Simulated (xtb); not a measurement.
# doublet C3H7NSi+ at GFN2-xTB (ALPB methanol)

We compute the charge distribution of doublet C3H7NSi+. 

The calculation is run with xtb 6.7.1.

4 further runs of the same task are left out: 2 that didn't finish, 2 set aside as unsound or not needed.

### Step 1. The structure to begin with

C3H7NSi+ has 12 atoms, charge +1, and is taken as a doublet. As SMILES of the parent species, `C=C1[SiH2]N1C`. The shape is that of a PBE0-D4/def2-TZVP optimisation. That shape belongs to the parent species and isn't relaxed for this state.

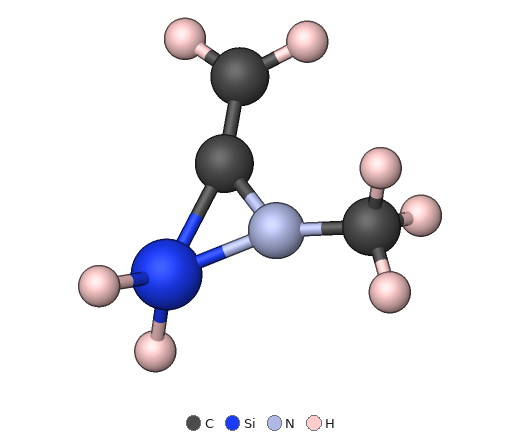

The structure, seen from a chosen angle (carbon dark grey, silicon blue, nitrogen light blue, hydrogen pink).

### Step 2. Energy and one-electron properties at GFN2-xTB (ALPB methanol)

.CHRG

```
1
```

.UHF

```
1
```

struc.xyz

```xyz
12
start
C      0.39050000     0.79500000     1.75690000
C      0.08830000    -0.15780000     0.87960000
Si    -0.33050000    -1.77280000     0.17410000
N     -0.09600000    -0.22300000    -0.49280000
C     -0.01410000     0.81310000    -1.47290000
H      0.56020000     1.82060000     1.44470000
H      0.47450000     0.56510000     2.80970000
H     -1.69890000    -2.34220000     0.22200000
H      0.67840000    -2.82990000    -0.07780000
H      0.98520000     1.26350000    -1.48260000
H     -0.74030000     1.60720000    -1.26380000
H     -0.22050000     0.40620000    -2.46310000
```

The run is started by

```bash
$ xtb struc.xyz --vfukui --gfn 2 --alpb methanol -v > xtb.out
```

What it wrote:

```text
* xtb version 6.7.1
[...]
      * Solvation model:               ALPB
        Solvent                        methanol
[...]
        Solvent mass                       3.2040E+01 g/mol
[...]
          :  # basis functions                  33          :
[...]
          :  # electrons                        27          :
[...]
          :  Hamiltonian                  GFN2-xTB          :
[...]
          :  net charge                          1          :
          :  unpaired electrons                  1          :
[...]
   *** convergence criteria satisfied after 13 iterations ***
[...]
         ::                     SUMMARY                     ::
         :::::::::::::::::::::::::::::::::::::::::::::::::::::
         :: total energy             -14.196226902293 Eh    ::
         :: total w/o Gsasa/hb       -14.190190382611 Eh    ::
         :: gradient norm              0.107336897447 Eh/a0 ::
         :: HOMO-LUMO gap              4.331093587007 eV    ::
         ::.................................................::
         :: HOMO orbital eigv.       -11.610430219725 eV    ::
         :: LUMO orbital eigv.        -7.279336632718 eV    ::
         ::.................................................::
         :: SCC energy               -14.418081187026 Eh    ::
         :: -> isotropic ES            0.099663161187 Eh    ::
         :: -> anisotropic ES         -0.011942132940 Eh    ::
         :: -> anisotropic XC          0.012449260677 Eh    ::
         :: -> dispersion             -0.005964966862 Eh    ::
         :: -> Gsolv                  -0.077667582147 Eh    ::
         ::    -> Gelec               -0.071631062466 Eh    ::
[...]
        14        1.0049           -0.4266755             -11.6104 (HOMO)
        15                         -0.2675107              -7.2793 (LUMO)
[...]
     #   Z          covCN         q      C6AA      α(0)
     1   6 C        2.833    -0.059    29.464     8.895
     2   6 C        2.776     0.005    27.885     8.649
     3  14 Si       3.531     0.499    99.566    19.250
     4   7 N        2.639    -0.053    22.276     7.010
     5   6 C        3.683    -0.096    22.551     6.800
     6   1 H        0.925     0.132     1.519     1.927
     7   1 H        0.926     0.129     1.541     1.941
     8   1 H        0.912     0.015     2.809     2.622
     9   1 H        0.912     0.016     2.803     2.619
    10   1 H        0.924     0.152     1.378     1.836
    11   1 H        0.924     0.152     1.379     1.837
    12   1 H        0.924     0.108     1.716     2.049
[...]
     #   Z sym  total        # sym  WBO       # sym  WBO       # sym  WBO
 ---------------------------------------------------------------------------
     1   6 C    3.798 --     2 C    1.607     7 H    0.956     6 H    0.944
                             4 N    0.136
     2   6 C    3.892 --     1 C    1.607     4 N    1.268     3 Si   0.870
     3  14 Si   3.626 --     4 N    0.904     2 C    0.870     8 H    0.859
                             9 H    0.858
     4   7 N    3.525 --     2 C    1.268     5 C    1.077     3 Si   0.904
                             1 C    0.136
     5   6 C    3.947 --     4 N    1.077    12 H    0.972    11 H    0.899
                            10 H    0.899
     6   1 H    0.982 --     1 C    0.944
     7   1 H    0.983 --     1 C    0.956
     8   1 H    0.999 --     3 Si   0.859
     9   1 H    0.999 --     3 Si   0.858
[...]
molecular dipole:
                 x           y           z       tot (Debye)
 q only:       -0.090      -0.539       0.053
   full:       -0.093      -0.492      -0.037       1.277
molecular quadrupole (traceless):
[...]
          | TOTAL ENERGY              -14.196226902293 Eh   |
          | GRADIENT NORM               0.107336897447 Eh/α |
          | HOMO-LUMO GAP               4.331093587007 eV   |
           -------------------------------------------------
[...]
```

Standard error:

```text
normal termination of xtb
```

Run time: 0.046 s. Hardware: 1 thread of Intel Xeon Platinum 8488C (Sapphire Rapids), shared host.

Atomic charges (e):

```csv
atom,Mulliken
C1,-0.059
C2,+0.005
Si3,+0.499
N4,-0.053
C5,-0.096
H6,+0.132
H7,+0.129
H8,+0.015
H9,+0.016
H10,+0.152
H11,+0.152
H12,+0.108
```

### Step 3. Summary of results

Level: GFN2-xTB (ALPB methanol).

| quantity | value |
| --- | --- |
| total energy | -14.19623 Eh |
| HOMO energy (partly filled) | -11.61 eV |
| LUMO energy | -7.28 eV |
| dispersion energy | -15.66 kJ/mol |
| solvent term in the energy | -203.9 kJ/mol |
| mean polarisability (D4 model) | 65.4 bohr³ |
